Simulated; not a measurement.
# Layer-resolved density of states of Sc/Ta(100)

The density of states of Sc/Ta(100), projected onto the atoms of each layer (PBEsol, 5 × 5 k-points in the plane). Symbols along the top name the layers, the dashed line is the Fermi level. The brightest or darkest 1 % of values share one colour.

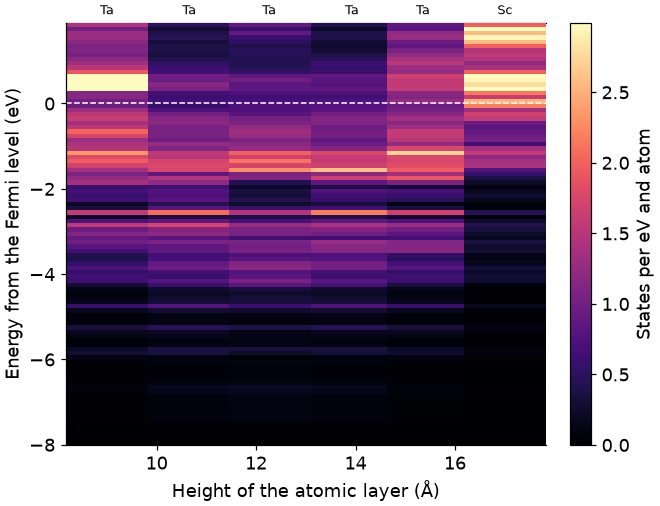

Within 1 eV of the Fermi level several layers, among them the Ta one at 9.0 Å, have the most states, 1.78 per eV and atom, and the Ta layers at 12.3 and 13.9 Å the fewest, 0.84. There is one Sc atom to 43.8 Å² of surface. Sc sits on the upper face alone, in hollows; whether it would rather sit elsewhere isn't told here. The lower face is bare. Only some of the empty bands were computed, so the map stops below the last of them and may lack states near its top. Spin–orbit coupling is left out.

Cost of the run (relaxation of atoms and DOS, PBEsol, ScTa20, 21 atoms, k-mesh 5×5×1, cutoff 420 eV): 5.5 min of wall time on 4 threads of Arm Neoverse V2, shared host.
